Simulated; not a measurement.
# Layer-resolved density of states of 1T-ZrS₂ monolayer

The density of states of 1T-ZrS₂ monolayer, projected onto the atoms of each layer (PBE-D3(BJ), 48 × 48 k-points in the plane). Symbols along the top name the layers, the dashed line is the valence edge. The brightest or darkest 1 % of values share one colour.

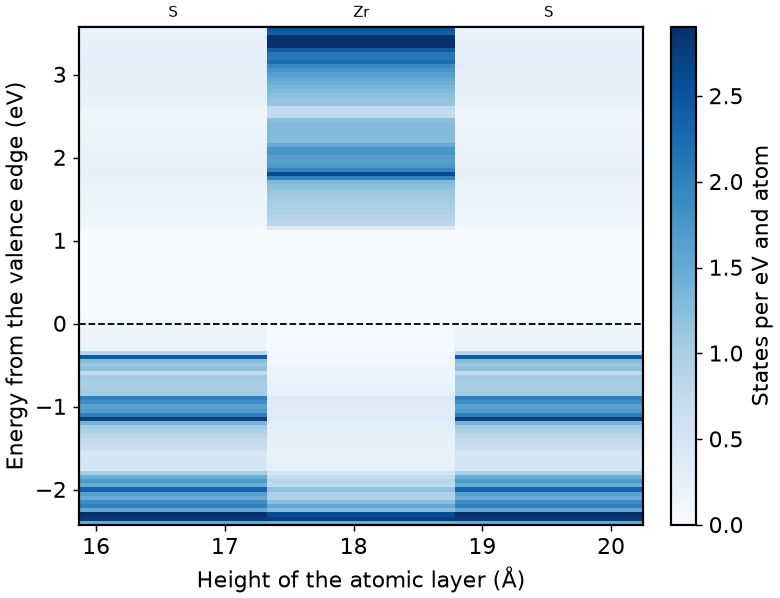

On this mesh of k-points the gap is 1.10 eV, and no layer has states in it. In the top 1 eV of the valence band the S layers at 16.6 and 19.5 Å have the most states per atom (0.85 per eV), in the lowest 1 eV of the conduction band the Zr layer at 18.1 Å (1.28).

Unless a measurement is named, the values are calculated.

Cost of the run (SCF, bands and DOS, PBE-D3(BJ), ZrS2, 3 atoms, k-mesh 48×48×1, cutoff 420 eV): 32 s of wall time on 4 threads of AMD EPYC 9R14 (Zen 4), shared host.
